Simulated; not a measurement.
BHF2: several calculations on one system

## 1. Relaxation

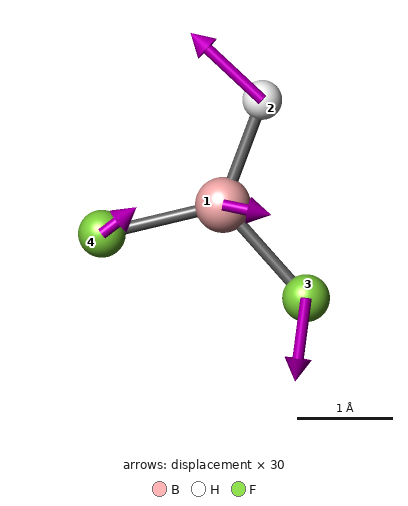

This is a relaxation of BHF₂. The starting structure is drawn; purple arrows show the displacements, magnified 30 times. The two geometries are superimposed by the best rigid fit.

The picture is a ball-and-stick view, seen face on.

The run was meant to prepare an end point of a later path (reaction) calculation, from a guessed geometry; whether the relaxed structure still is that end point isn't judged here.

All numbers below come from an electronic-structure code, RKS r2SCAN-D4/def2-SVPD. Set-up: no spin polarisation; force threshold 0.03 eV/Å; at most 50 steps.

> What did the optimiser do to the structure, and how much energy did it gain?

H2 moves most after the best rigid fit: 0.035 Å. By element the largest moves are H 0.035 Å, F 0.030 Å, B 0.017 Å. Some distances before and after: B1–H2 1.184 → 1.196 Å, B1–F3 1.316 → 1.322 Å. Among the angles between lasting bonds that change: H2–B1–F3 117.4° → 121.2°, H2–B1–F4 124.2° → 121.3°. After 3 geometry steps the energy has fallen by 0.014 eV. Largest force component: 0.37 eV/Å at the start, 0.012 eV/Å at the end.

## 2. Relaxation

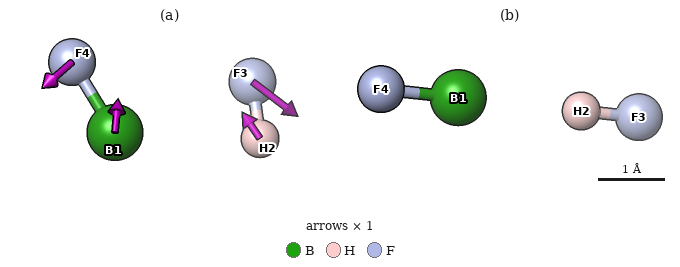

The structure of BHF$_{2}$ before (left) and after (right) a relaxation, at one scale. The purple arrows give the displacements, at their true length.

A ball-and-stick model, seen at a tilt.

The run was meant to prepare an end point of a later path (reaction) calculation, from a guessed geometry; whether the relaxed structure still is that end point isn't judged here.

The calculation used RKS r2SCAN-D4/def2-SVPD. Set-up: no spin polarisation; force threshold 0.03 eV/Å; at most 50 steps.

What changed between the two?

After 10 accepted moves (11 points after the start) the energy has fallen by 5.18 kcal/mol. The largest force component goes from 0.29 to 0.0044 eV/Å. The line search rejected the trial step at point 1 of the run, counted from 0. The atom that moves furthest after the best rigid fit is F3 (0.90 Å). Largest moves by element: F 0.90 Å, B 0.58 Å, H 0.51 Å. Near-neighbour distances that change, for instance: H2–F3 0.927 → 0.945 Å, B1–F4 1.271 → 1.264 Å. Cost: 21 s on 1 thread of Arm Neoverse V2, with other jobs on the host, peak memory 0.14 GiB.

Limits of the set-up: the start holds two separate molecules, 2.4 Å apart at their closest, whose relative position is a soft coordinate.

## 3. Path

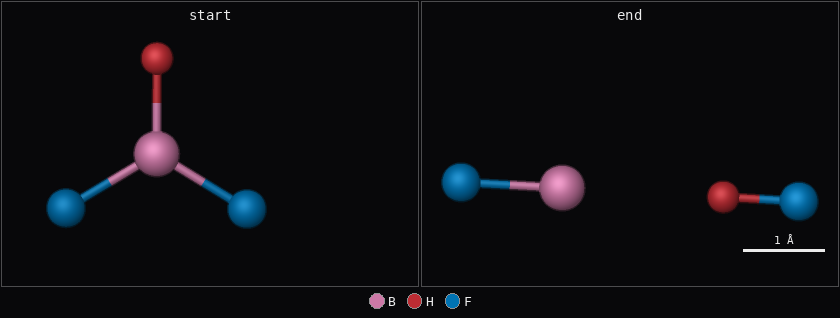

The two relaxed end points of a path for BHF$_{2}$. The picture is a ball-and-stick view, seen face on.

Method: RKS r2SCAN-D4/def2-SVPD.

Settings: 9 movable images; climbing image; force threshold 0.05 eV/Å; iteration limit 60.

Start:
```xyz
4

B     0.2785    0.0000    0.2058
H     0.2169    0.0000    1.3999
F     1.4427    0.0000   -0.4197
F    -0.8143    0.0000   -0.5372
```

End:
```xyz
4

B    -0.5945    0.0000   -0.1456
H     1.3062    0.0000    0.5247
F     2.1981    0.0000    0.8373
F    -1.7861    0.0000   -0.5675
```

Q: Predict the minimum-energy path and its barrier.

A: The highest point, image 4, lies 4.43 eV above the start and 0.64 eV above the end; the end is at +3.80 eV relative to the start. Breaking: B1–F3 (1.32 → 1.93 at the top → 2.96 Å), B1–H2 (1.20 → 1.35 at the top → 2.02 Å). Forming: H2–F3 (2.19 → 1.18 at the top → 0.95 Å). The band is converged. At the top, the vibrational analysis gives one imaginary mode (1134i cm⁻¹), as a transition state must have.

Energies of the converged images:

```
image  path (Å)  E (eV)
    0      0.00   0.000
    1      0.29   0.436
    2      0.59   1.879
    3      0.88   3.728
    4      1.18   4.432
    5      1.49   4.134
    6      1.80   3.971
    7      2.11   3.910
    8      2.42   3.859
    9      2.73   3.815
   10      3.04   3.796
```

The geometry at the top of the path:

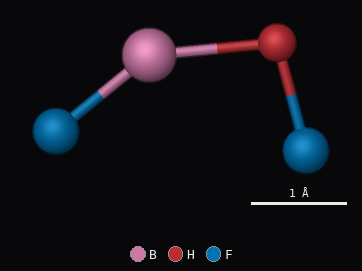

The run took 2.8 min on 1 thread of Arm Neoverse V2, on a shared host, peak memory 0.14 GiB.
